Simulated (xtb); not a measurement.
## Energy and gradient calculation, with input and output: Si$_{2}$NH$_{5}$F (charge +1)

The run: energy and gradient calculation of Si$_{2}$NH$_{5}$F, charge +1. Method and program: GFN0-xTB (xtb 6.7.1).

The geometry is that of the parent species in another charge or spin state. The geometry comes from this level: PBE0-D4/def2-TZVP.

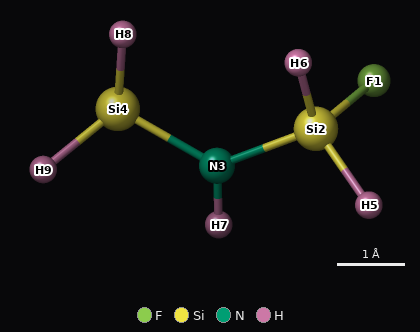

Figure 1. The input geometry (ball-and-stick view, seen at a tilt; atoms are numbered from 1 in the order of the input). Bond lengths as drawn: F–Si 1.60 Å, H–N 1.01 Å, H–Si 1.48 to 1.49 Å and N–Si 1.71 to 1.74 Å.

Input (mol.coord)
```
$coord
     -3.360310994810      2.284489912060     -2.233278334083  f
     -0.544241123892      2.123296273630     -1.143095332786  si
      0.456368859097     -0.928611417641     -0.761559628224  n
      0.044597536541     -2.898083984726      1.829065916025  si
      1.089049165622      3.399806270814     -3.021294128052  h
     -0.572209070537      3.363334556609      1.358335138381  h
      1.134591565225     -1.780499954622     -2.332866900851  h
     -0.465439544495     -1.228321981007      4.036832947426  h
      2.384456424053     -4.423281939912      2.234979087595  h
$end
```

Command:
```bash
xtb --grad -c 1 --gfn 0 -- mol.coord | tee mol.out
```

Log
```
* xtb version 6.7.1
   ID    Z sym.   atoms
    1    9 f      1
    2   14 si     2, 4
    3    7 n      3
    4    1 h      5-9

           -------------------------------------------------
          |                Calculation Setup                |
           -------------------------------------------------

          program call               : xtb --grad -c 1 --gfn 0 -- mol.coord
          coordinate file            : mol.coord
          omp threads                :                     1

           -------------------------------------------------
          |                 G F N 0 - x T B                 |
           -------------------------------------------------

      * Hamiltonian:
        H0-scaling (s, p, d)           2.000000    2.486800    2.270000
        zeta-weighting                 1.000000
      * Dispersion:
        s8                             2.850000
        a1                             0.800000
        a2                             4.600000
        s9                             0.000000
      * Repulsion:
        kExp                           1.500000
        rExp                           1.000000
      * Coulomb:
        alpha                          0.000000
        third order                    atomic
        anisotropic                    false
      * Polar bond correction:
        rad-shift                      0.053700
        strength                      -0.012900
        en-exp                         3.484700
        en-scale                       0.509700

          ...................................................
          :                      SETUP                      :
          :.................................................:
          :  # basis functions                  38          :
          :  # atomic orbitals                  36          :
          :  # shells                           20          :
          :  # electrons                        24          :
          :  electronic temp.          300.0000000     K    :
          :  accuracy                    1.0000000          :
          :  -> integral cutoff          0.2500000E+02      :
          :  -> integral neglect         0.1000000E-07      :
          ...................................................
  Checking positiv definite overlap ...  done.

         #    Occupation            Energy/Eh            Energy/eV
      -------------------------------------------------------------
         1        2.0000           -0.8229601             -22.3939
       ...           ...                  ...                  ...
         6        2.0000           -0.4814337             -13.1005
         7        2.0000           -0.4780205             -13.0076
         8        2.0000           -0.4758200             -12.9477
         9        2.0000           -0.4627352             -12.5917
        10        2.0000           -0.4485629             -12.2060
        11        2.0000           -0.4434708             -12.0675
        12        2.0000           -0.4431067             -12.0575 (HOMO)
        13                         -0.3224696              -8.7748 (LUMO)
        14                         -0.2424417              -6.5972
        15                         -0.2227416              -6.0611
        16                         -0.2118238              -5.7640
        17                         -0.2005978              -5.4585
       ...                                ...                  ...
        36                          1.1465684              31.1997
      -------------------------------------------------------------
                  HL-Gap            0.1206371 Eh            3.2827 eV
             Fermi-level            0.0000000 Eh            0.0000 eV

 EHT (total)                   0 d,  0 h,  0 min,  0.002 sec
 EHT setup                      ...        0 min,  0.000 sec (  2.168%)
 Coordination number            ...        0 min,  0.000 sec (  0.906%)
 EEQ model density              ...        0 min,  0.000 sec (  0.890%)
 D4 Dispersion                  ...        0 min,  0.000 sec (  3.228%)
 Integral evaluation            ...        0 min,  0.001 sec ( 30.521%)
 Cholesky factorization         ...        0 min,  0.000 sec (  1.297%)
 Zeroth order Hamiltonian       ...        0 min,  0.000 sec ( 10.419%)
 Gradient calculation           ...        0 min,  0.001 sec ( 47.645%)

         :::::::::::::::::::::::::::::::::::::::::::::::::::::
         ::                     SUMMARY                     ::
         :::::::::::::::::::::::::::::::::::::::::::::::::::::
         :: total energy             -11.540975909956 Eh    ::
         :: gradient norm              0.058979221190 Eh/a0 ::
         :: HOMO-LUMO gap              3.282703107090 eV    ::
         ::.................................................::
         :: H0 energy                -12.831714192315 Eh    ::
         :: repulsion energy           0.113924127020 Eh    ::
         :: electrostat energy         1.178647130773 Eh    ::
         :: -> Gsolv                   0.000000000000 Eh    ::
         ::    -> Gsasa                0.000000000000 Eh    ::
         ::    -> Gshift               0.000000000000 Eh    ::
         :: dispersion energy         -0.001832975434 Eh    ::
         :: short-range corr.         -0.000000000000 Eh    ::
         :: add. restraining           0.000000000000 Eh    ::
         :: total charge               1.000000000000 e     ::
         :::::::::::::::::::::::::::::::::::::::::::::::::::::

           -------------------------------------------------
          |                Property Printout                |
           -------------------------------------------------

    * Orbital Energies and Occupations

         #    Occupation            Energy/Eh            Energy/eV
      -------------------------------------------------------------
         1        2.0000           -0.8229601             -22.3939
         2        2.0000           -0.6815612             -18.5462
         3        2.0000           -0.5858734             -15.9424
         4        2.0000           -0.5700162             -15.5109
         5        2.0000           -0.5222964             -14.2124
         6        2.0000           -0.4814337             -13.1005
         7        2.0000           -0.4780205             -13.0076
         8        2.0000           -0.4758200             -12.9477
         9        2.0000           -0.4627352             -12.5917
        10        2.0000           -0.4485629             -12.2060
        11        2.0000           -0.4434708             -12.0675
        12        2.0000           -0.4431067             -12.0575 (HOMO)
        13                         -0.3224696              -8.7748 (LUMO)
        14                         -0.2424417              -6.5972
        15                         -0.2227416              -6.0611
        16                         -0.2118238              -5.7640
        17                         -0.2005978              -5.4585
        18                         -0.1819620              -4.9514
        19                         -0.1580704              -4.3013
        20                         -0.1488893              -4.0515
        21                         -0.1048579              -2.8533
        22                         -0.0967814              -2.6336
        23                         -0.0892641              -2.4290
       ...                                ...                  ...
        36                          1.1465684              31.1997
      -------------------------------------------------------------
                  HL-Gap            0.1206371 Eh            3.2827 eV
             Fermi-level            0.0000000 Eh            0.0000 eV

     #   Z          covCN         q      C6AA      α(0)
     1   9 f        0.705    -0.196    11.252     3.865
     2  14 si       3.456     0.777   132.622    21.637
     3   7 n        2.500    -1.070    54.548    11.054
     4  14 si       2.741     0.713   188.838    29.459
     5   1 h        0.913     0.079     1.995     2.209
     6   1 h        0.914     0.063     2.168     2.303
     7   1 h        0.862     0.509     0.323     0.890
     8   1 h        0.910     0.056     2.252     2.348
     9   1 h        0.909     0.069     2.096     2.265

 Mol. C6AA /au·bohr⁶  :       1746.255178
 Mol. C8AA /au·bohr⁸  :      79083.706419
 Mol. α(0) /au        :         76.029344

Wiberg/Mayer (AO) data.
largest (>0.10) Wiberg bond orders for each atom

 ---------------------------------------------------------------------------
     #   Z sym  total        # sym  WBO       # sym  WBO       # sym  WBO
 ---------------------------------------------------------------------------
     1   9 f    1.094 --     2 si   1.061
     2  14 si   3.906 --     1 f    1.061     3 n    0.976     5 h    0.892
                             6 h    0.888
     3   7 n    3.015 --     4 si   1.044     2 si   0.976     7 h    0.938
     4  14 si   2.953 --     3 n    1.044     9 h    0.910     8 h    0.904
     5   1 h    0.911 --     2 si   0.892
     6   1 h    0.912 --     2 si   0.888
     7   1 h    0.968 --     3 n    0.938
     8   1 h    0.938 --     4 si   0.904
     9   1 h    0.940 --     4 si   0.910
 ---------------------------------------------------------------------------

Topologies differ in total number of bonds
Writing topology from bond orders to xtbtopo.mol

 dipole moment from electron density (au)
     X       Y       Z
  -0.4813  -4.0744   1.4911  total (Debye):   11.095

           -------------------------------------------------
          | TOTAL ENERGY              -11.540975909956 Eh   |
          | GRADIENT NORM               0.058979221190 Eh/α |
          | HOMO-LUMO GAP               3.282703107090 eV   |
           -------------------------------------------------

------------------------------------------------------------------------
------------------------------------------------------------------------
 total:
 *  cpu-time:     0 d,  0 h,  0 min,  0.008 sec
 * ratio c/w:     1.000 speedup
 SCF:
 *  cpu-time:     0 d,  0 h,  0 min,  0.002 sec
 * ratio c/w:     0.999 speedup
```

Key numbers

| quantity | value |
| --- | --- |
| outcome | converged |
| electrons treated | 24 |
| total energy | −11.540976 hartree |
| dispersion energy | −0.001833 hartree |
| basis functions | 38 |
| largest force | 1.835 eV/Å |
| HOMO | −12.06 eV |
| LUMO | −8.77 eV |
| hardware | 1 thread of Intel Xeon (Granite Rapids), 96 GiB of memory available, shared host |
| peak memory | 0.07 GiB |
